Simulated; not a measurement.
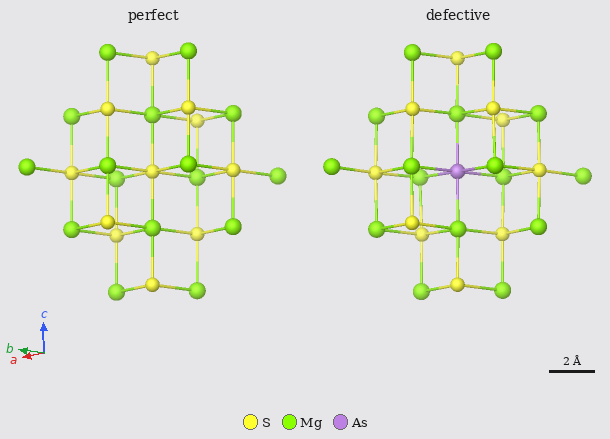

Left: perfect MgS. Right: the same region with one point defect, after relaxing the atoms in a supercell of 64 sites. A ball-and-stick model of the atoms within 6.0 Å of one point, in a slice 4.2 Å thick across the line of sight, seen from a free direction.

Level of theory: DFT, PBEsol, PAW, plane waves. Settings: plane-wave cutoff 420 eV; k-point mesh 1 × 1 × 1; mesh shifted by (0.25, 0.25, 0.25); collinear spin. Fermi-Dirac smearing of 0.01 eV. The axes drawn are those of the host's conventional cell.

Q: What kind of defect was made?

A: A sulfur atom is replaced by arsenic.

The charge state of the cell is 0.

Q: What does the relaxation do around it?

A: In the host the S atom has 6 Mg at 2.59 Å; the As atom ends with 6 Mg at 2.63 to 2.67 Å. Of the host's atoms, a magnesium atom moves furthest from its site, by 0.11 Å. The cell's net moment is 1.00 μB.

Cost: the PBEsol relaxation behind this (64 atoms in its input) took 8.2 s on one NVIDIA GB300 GPU, with 8 threads of Arm Neoverse V2. The machine was shared with other jobs. The program was a development build.
